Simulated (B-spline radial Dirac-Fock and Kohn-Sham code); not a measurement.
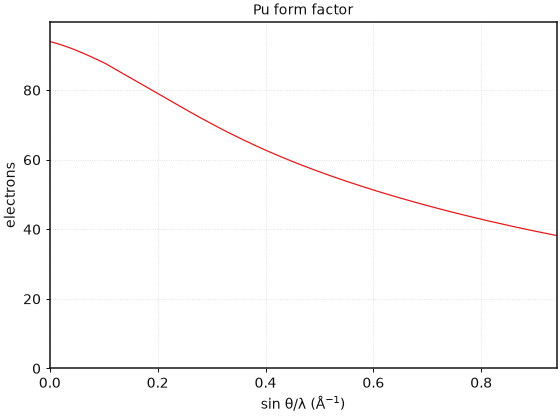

Figure. The X-ray form factor f against sin θ/λ. System: neutral Pu, configuration [Rn] 5f5 7s2 7p1, which is not the ground configuration. Computed with a B-spline radial atomic code: the spherical Dirac–Fock density (average of configuration).

f starts at 94, the number of electrons, falls to half near sin θ/λ = 0.70 Å⁻¹, and is 58.3 at sin θ/λ = 0.47 Å⁻¹ and 38.2 at sin θ/λ = 0.94 Å⁻¹. The initial fall is set by Σ⟨r²⟩ = 123 bohr².
